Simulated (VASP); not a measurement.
**Potential calculation, with input and output: InGaAsP (part 1 of 2)**

System: InGaAsP (interface cell, 8 atoms in the cell).
Method: Kohn-Sham DFT of a periodic cell, LDA, VASP PAW LDA potentials, recommended, no spin polarisation (VASP 6.6.1).

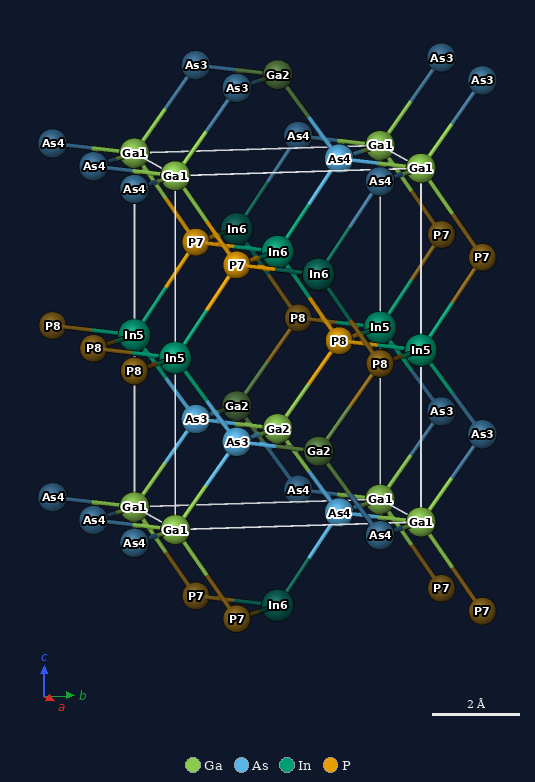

**Figure 1.** The structure (ball-and-stick view of the cell of the calculation, seen slightly off an axis; neighbours outside the cell are drawn fainter; atoms are numbered from 1 in the order of the input). An atom can appear more than once, as a periodic image. Near neighbours in the periodic cell (some may lie outside the picture): Ga has 3 As at 2.47 to 2.52 Å and 1 P at 2.47 to 2.57 Å; As has 3 Ga at 2.47 to 2.52 Å and 1 In at 2.47 to 2.57 Å; In has 1 As at 2.47 to 2.57 Å and 3 P at 2.52 to 2.57 Å; P has 1 Ga at 2.47 to 2.57 Å and 3 In at 2.52 to 2.57 Å.

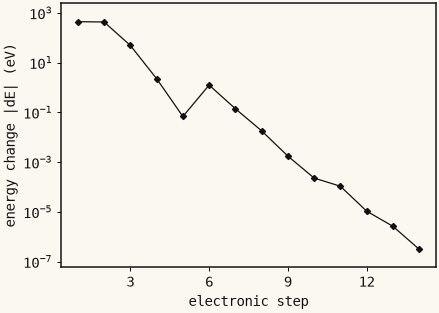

**Figure 2.** Convergence of the self-consistent field: energy change |dE| against the electronic step. It takes 14 electronic steps. The density is held fixed in the first few steps, and dE rises again when its update begins.

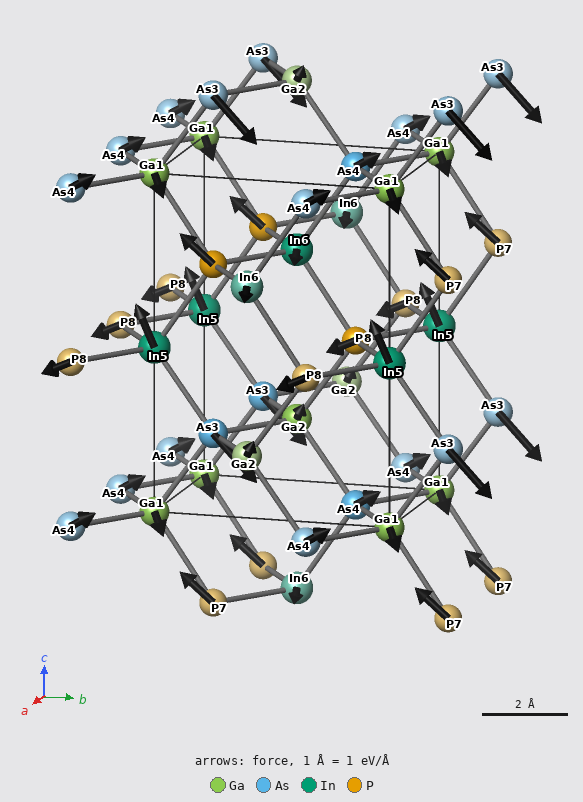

**Figure 3.** Forces on the atoms as black arrows (ball-and-stick view of the cell of the calculation, seen slightly off an axis; neighbours outside the cell are drawn fainter; atoms are numbered from 1 in the order of the input). The largest act on As3 (1.58 eV/Å); In5 (1.15 eV/Å); P7 (1.09 eV/Å); P8 (0.82 eV/Å), among others. 

These pictures come from the run below.

INCAR
```
SYSTEM = InGaAsP
ALGO     = Normal         ! electronic algorithm
EDIFF    = 1E-6           ! SCF threshold, eV
ENCUT    = 220            ! plane-wave cutoff, eV
ISIF     = 2              ! what is computed and relaxed
ISMEAR   = 0              ! smearing method
KPAR     = 2            
LASPH    = .True.         ! aspherical terms in the spheres
LCHARG   = .True.         ! write CHGCAR
LREAL    = .False.        ! projectors in reciprocal space
LVHAR    = .True.       
LWAVE    = .False.        ! write WAVECAR
NELM     = 60             ! most SCF steps
PREC     = Accurate       ! precision mode
SIGMA    = 0.05           ! smearing width, eV
```

KPOINTS
```
k-points
0
Gamma
  3 2 2
  0 0 0
```

POSCAR
```
InGaAsP
1.0
    4.1203589013      0.0000000000      0.0000000000
    0.0000000000      5.8270674400      0.0000000000
    0.0000000000      0.0000000000      8.2426115626
Ga As In P
2 2 2 2
Direct
    0.0000000000      0.0000000000      0.0000000000
    0.5000000000      0.5000000000      0.2427446325
    0.0000000000      0.2500000000      0.2427446325
    0.5000000000      0.7500000000      0.0000000000
    0.0000000000      0.0000000000      0.4854892649
    0.5000000000      0.5000000000      0.7427446325
    0.0000000000      0.2500000000      0.7427446325
    0.5000000000      0.7500000000      0.4854892649
```

Launched with:
```bash
cat potpaw_LDA.64/Ga_d/POTCAR potpaw_LDA.64/As/POTCAR potpaw_LDA.64/In_d/POTCAR potpaw_LDA.64/P/POTCAR > POTCAR
mpirun -np 2 vasp_std > vasp.out
```

OSZICAR
```
N       E                     dE             d eps       ncg     rms          rms(c)
DAV:   1     0.439553175689E+03    0.43955E+03   -0.21703E+04   712   0.117E+03
DAV:   2     0.121639727934E+02   -0.42739E+03   -0.41716E+03   758   0.336E+02
DAV:   3    -0.364697267214E+02   -0.48634E+02   -0.48123E+02   797   0.120E+02
DAV:   4    -0.387124429333E+02   -0.22427E+01   -0.22303E+01   853   0.255E+01
DAV:   5    -0.387804058775E+02   -0.67963E-01   -0.67860E-01   928   0.424E+00    0.102E+01
DAV:   6    -0.375383160957E+02    0.12421E+01   -0.26976E+00   943   0.153E+01    0.553E+00
DAV:   7    -0.373993254601E+02    0.13899E+00   -0.10533E+00   938   0.473E+00    0.193E+00
DAV:   8    -0.373813321784E+02    0.17993E-01   -0.17666E-01   890   0.331E+00    0.688E-01
DAV:   9    -0.373796010057E+02    0.17312E-02   -0.22014E-02   864   0.137E+00    0.419E-01
DAV:  10    -0.373798278575E+02   -0.22685E-03   -0.37121E-03  1010   0.402E-01    0.148E-01
DAV:  11    -0.373797213529E+02    0.10650E-03   -0.46555E-04   832   0.154E-01    0.563E-02
DAV:  12    -0.373797107348E+02    0.10618E-04   -0.20122E-04   871   0.796E-02    0.412E-02
DAV:  13    -0.373797133447E+02   -0.26099E-05   -0.23796E-05   826   0.564E-02    0.130E-02
DAV:  14    -0.373797130327E+02    0.31204E-06   -0.31577E-06   584   0.241E-02
   1 F= -.37379713E+02 E0= -.37378869E+02  d E =-.168724E-02
```

Parts of OUTCAR
```
SYSTEM = InGaAsP
   EDIFF = 1E-6
   ENCUT = 220
   ISIF = 2
   ISMEAR = 0
   LASPH = .True.
   LREAL = .False.
   NELM = 60
   PREC = Accurate

 ion  position               nearest neighbor table
   1  0.000  0.000  0.000-   3 2.47   4 2.52   4 2.52   7 2.57
   2  0.500  0.500  0.243-   8 2.47   4 2.47   3 2.52   3 2.52
   3  0.000  0.250  0.243-   5 2.47   1 2.47   2 2.52   2 2.52
   4  0.500  0.750  0.000-   2 2.47   1 2.52   1 2.52   6 2.57
   5  0.000  0.000  0.485-   3 2.47   8 2.52   8 2.52   7 2.57
   6  0.500  0.500  0.743-   7 2.52   7 2.52   4 2.57   8 2.57
   7  0.000  0.250  0.743-   6 2.52   6 2.52   1 2.57   5 2.57
   8  0.500  0.750  0.485-   2 2.47   5 2.52   5 2.52   6 2.57

  LATTYP: Found a simple orthorhombic cell.
 ALAT       =     4.1203589013
 B/A-ratio  =     1.4142135624
 C/A-ratio  =     2.0004596104

  Lattice vectors:

 A1 = (   4.1203589013,   0.0000000000,   0.0000000000)
 A2 = (   0.0000000000,   5.8270674400,   0.0000000000)
 A3 = (   0.0000000000,   0.0000000000,   8.2426115626)

Analysis of symmetry for initial positions (statically):
=====================================================================
 Subroutine PRICEL returns:
 Original cell was already a primitive cell.

 Routine SETGRP: Setting up the symmetry group for a
 simple orthorhombic supercell.

 Subroutine GETGRP returns: Found  2 space group operations
 (whereof  2 operations were pure point group operations)
 out of a pool of  8 trial point group operations.

The static configuration has the point symmetry C_1h.

Analysis of symmetry for dynamics (positions and initial velocities):
=====================================================================
 Subroutine PRICEL returns:
 Original cell was already a primitive cell.

 Routine SETGRP: Setting up the symmetry group for a
 simple orthorhombic supercell.

 Subroutine GETGRP returns: Found  2 space group operations
 (whereof  2 operations were pure point group operations)
 out of a pool of  8 trial point group operations.

The dynamic configuration has the point symmetry C_1h.

 Subroutine INISYM returns: Found  2 space group operations
 (whereof  2 operations are pure point group operations),
 and found     1 'primitive' translations

----------------------------------------------------------------------------------------

                                     Primitive cell

  volume of cell :     197.9019

  direct lattice vectors                    reciprocal lattice vectors
     4.120358901  0.000000000  0.000000000     0.242697305  0.000000000  0.000000000
     0.000000000  5.827067440  0.000000000     0.000000000  0.171612910  0.000000000
     0.000000000  0.000000000  8.242611563     0.000000000  0.000000000  0.121320772

  length of vectors
     4.120358901  5.827067440  8.242611563     0.242697305  0.171612910  0.121320772

  position of ions in fractional coordinates (direct lattice)
     0.000000000  0.000000000  0.000000000
     0.500000000  0.500000000  0.242744632
     0.000000000  0.250000000  0.242744632
     0.500000000  0.750000000  0.000000000
     0.000000000  0.000000000  0.485489265
     0.500000000  0.500000000  0.742744632
     0.000000000  0.250000000  0.742744632
     0.500000000  0.750000000  0.485489265

  ion indices of the primitive-cell ions
   primitive index   ion index
                 1           1
                 2           2
                 3           3
                 4           4
                 5           5
                 6           6
                 7           7
                 8           8

----------------------------------------------------------------------------------------

 KPOINTS: k-points

Automatic generation of k-mesh.
 Grid dimensions read from file:
 generate k-points for:    3    2    2

 Generating k-lattice:

  Cartesian coordinates                     Fractional coordinates (reciprocal lattice)
     0.080899102  0.000000000  0.000000000     0.333333333  0.000000000  0.000000000
     0.000000000  0.085806455  0.000000000     0.000000000  0.500000000  0.000000000
     0.000000000  0.000000000  0.060660386     0.000000000  0.000000000  0.500000000

  Length of vectors
     0.080899102  0.085806455  0.060660386

  Shift w.r.t. Gamma in fractional coordinates (k-lattice)
     0.000000000  0.000000000  0.000000000

 Subroutine IBZKPT returns following result:
 ===========================================

 Found      8 irreducible k-points:

 Following reciprocal coordinates:
            Coordinates               Weight
  0.000000  0.000000  0.000000      1.000000
  0.333333  0.000000  0.000000      2.000000
  0.000000  0.500000  0.000000      1.000000
  0.333333  0.500000  0.000000      2.000000
  0.000000  0.000000  0.500000      1.000000
  0.333333  0.000000  0.500000      2.000000
  0.000000  0.500000  0.500000      1.000000
  0.333333  0.500000  0.500000      2.000000
   k-points           NKPTS =      8   k-points in BZ     NKDIM =      8   number of bands    NBANDS=     43
   number of dos      NEDOS =    301   number of ions     NIONS =      8
   total plane-waves  NPLWV =  22400
   dimension x,y,z NGX =    20 NGY =   28 NGZ =   40
   dimension x,y,z NGXF=    40 NGYF=   56 NGZF=   80
   ions per type =               2   2   2   2
   NGX,Y,Z   is equivalent  to a cutoff of   8.07,  7.99,  8.07 a.u.
   NGXF,Y,Z  is equivalent  to a cutoff of  16.14, 15.98, 16.14 a.u.
 SYSTEM =  InGaAsP
   PREC   = accura    normal or accurate (medium, high low for compatibility)
   ISTART =      0    job   : 0-new  1-cont  2-samecut
   ICHARG =      2    charge: 1-file 2-atom 10-const
   ISPIN  =      1    spin polarized calculation?
   LNONCOLLINEAR =      F non collinear calculations
   LSORBIT =      F    spin-orbit coupling
   LASPH  =      T    aspherical Exc in radial PAW
   ENCUT  =  220.0 eV  16.17 Ry    4.02 a.u.   4.98  7.05  9.97*2*pi/ulx,y,z
   NELM   =     60;   NELMIN=  2; NELMDL= -5     # of ELM steps
   EDIFF  = 0.1E-05   stopping-criterion for ELM
   LREAL  =      F    real-space projection
   EDIFFG = 0.1E-04   stopping-criterion for IOM
   NSW    =      0    number of steps for IOM
   IBRION =     -1    ionic relax: 0-MD 1-quasi-New 2-CG
   NFREE  =      0    steps in history (QN), initial steepest desc. (CG)
   ISIF   =      2    stress and relaxation
   ISYM   =      2    0-nonsym 1-usesym 2-fastsym
   POTIM  = 0.5000    time-step for ionic-motion
   TEBEG  =    0.0;   TEEND  =   0.0 temperature during run
   PSTRESS=    0.0 pullay stress
   NELECT =      72.0000    total number of electrons
   NUPDOWN=      -1.0000    fix difference up-down
   EMIN   =  10.00;   EMAX   =-10.00  energy-range for DOS
   EFERMI =   0.00;   METHOD = LEGACY
   ISMEAR =     0;   SIGMA  =   0.05  broadening in eV -4-tet -1-fermi 0-gaus
   EFERMI_NEDOS =   21; number of points for ismear=-14 and -15
   IALGO  =     38    algorithm
   IMIX   =      4    mixing-type and parameters
     AMIX     =   0.40;   BMIX     =  1.00
     AMIX_MAG =   1.60;   BMIX_MAG =  1.00
  volume/ion in A,a.u.               =      24.74       166.94
  Fermi-wavevector in a.u.,A,eV,Ry     =   1.168698  2.208519 18.583590  1.365855
  Thomas-Fermi vector in A             =   2.305181
   LORBIT       =      0    0 simple, 1 ext, 2 COOP (PROOUT), +10 PAW based schemes
   GGA     = CA    functional components
   LHFCALC =     F    Hartree Fock is set to
   AEXX    =    0.0000 exact exchange contribution
   IVDW    =     0    specifies the selected vdW correction
   LEPSILON=     F    determine dielectric tensor
   LRPA    =     F    only Hartree local field effects (RPA)
 non-spin polarized calculation
 Gauss-broadening in eV      SIGMA  =   0.05
  energy-cutoff  :      220.00
  volume of cell :      197.90
 maximum number of plane-waves:      1484
 NGX is ok and might be reduce to    20
   NGX =  9   NGY = 15   NGZ = 19

 number of electron      72.0000013 magnetization

 Free energy of the ion-electron system (eV)
  ---------------------------------------------------
  ext. energy  EPLUGINS =         0.00000000
  ---------------------------------------------------
  free energy    TOTEN  =       -37.37971303 eV

  energy without entropy =      -37.37802579  energy(sigma->0) =      -37.37886941

 E-fermi :   4.1922     XC(G=0):  -9.5937     alpha+bet :-10.0843

 val. band max:        4.1270482982   @ k =   0.0000   0.0000   0.0000
 cond. band min:       4.2449426581   @ k =   0.0000   0.0000   0.0000
 fundamental gap:      0.1178943600
 Fermi energy:         4.1921667843

 k-point     1 :       0.0000    0.0000    0.0000
  band No.  band energies     occupation
      1     -10.9863      2.00000
      2     -10.9549      2.00000
      3     -10.9374      2.00000
      4     -10.9276      2.00000
      5     -10.9213      2.00000
      6     -10.9205      2.00000
      7     -10.8981      2.00000
      8     -10.8818      2.00000
      9     -10.8747      2.00000
     10     -10.8676      2.00000
     11     -10.3173      2.00000
     12     -10.2723      2.00000
     13     -10.1971      2.00000
     14     -10.1676      2.00000
     15     -10.1115      2.00000
     16     -10.0988      2.00000
     17     -10.0832      2.00000
     18     -10.0447      2.00000
     19     -10.0203      2.00000
     20      -9.9881      2.00000
     21      -7.8803      2.00000
     22      -6.4259      2.00000
     23      -6.1773      2.00000
     24      -5.3245      2.00000
     25      -2.2137      2.00000
     26      -1.0827      2.00000
     27      -0.9852      2.00000
     28       1.1050      2.00000
     29       1.1206      2.00000
     30       1.7047      2.00000
     31       1.7151      2.00000
     32       3.0403      2.00000
     33       3.0487      2.00000
     34       4.1001      1.99076
     35       4.1259      1.93923
     36       4.1270      1.93450
     37       4.2449      0.13551
     38       5.6111      0.00000
     39       5.8866      0.00000
     40       6.7664      0.00000
     41       6.8206      0.00000
     42       7.8236      0.00000
     43       7.8764      0.00000
```

The VASP run behind this (8 atoms in its input) needed 8.8 s (wall time) on 2 MPI ranks of Intel Xeon Platinum 8488C (Sapphire Rapids). The host was shared with other jobs.
